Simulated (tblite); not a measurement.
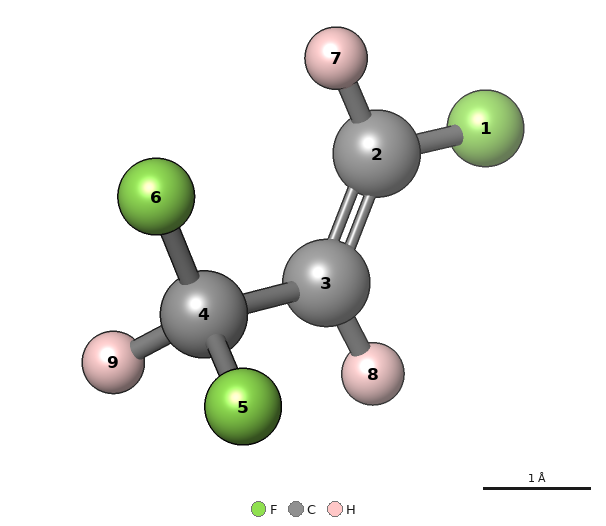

Orthographic view. Distant atoms are faded towards the background colour. Computed geometry: GFN2-xTB optimisation. A GFN2-xTB frequency run at this geometry shows a minimum.

Write a MOL file (V2000) with the atoms in numerical order, bonds sorted by atom number with the orders drawn, and coordinates in the frame of the picture: x right, y up, z towards the viewer, origin at the mean position.

```
C3H3F3
                    3D

  9  8  0  0  0  0  0  0  0  0999 V2000
    1.8400    1.1700   -1.3600 F   0  0  0  0  0  0  0  0  0  0  0  0
    0.8100    0.9400   -0.5400 C   0  0  0  0  0  0  0  0  0  0  0  0
    0.3400   -0.2800   -0.3700 C   0  0  0  0  0  0  0  0  0  0  0  0
   -0.8200   -0.5800    0.5400 C   0  0  0  0  0  0  0  0  0  0  0  0
   -0.4500   -1.4500    1.5100 F   0  0  0  0  0  0  0  0  0  0  0  0
   -1.2600    0.5300    1.1700 F   0  0  0  0  0  0  0  0  0  0  0  0
    0.4300    1.8400   -0.0800 H   0  0  0  0  0  0  0  0  0  0  0  0
    0.7800   -1.1400   -0.8600 H   0  0  0  0  0  0  0  0  0  0  0  0
   -1.6700   -1.0300    0.0000 H   0  0  0  0  0  0  0  0  0  0  0  0
  1  2  1  0
  2  3  2  0
  2  7  1  0
  3  4  1  0
  3  8  1  0
  4  5  1  0
  4  6  1  0
  4  9  1  0
M  END
```

Cost: the GFN2-xTB harmonic vibrations run behind this (9 atoms in its input) took 0.23 s of wall time on one thread of Arm Neoverse N1, with a peak memory of 0.18 GiB. The host was shared with other jobs, which can slow a run.
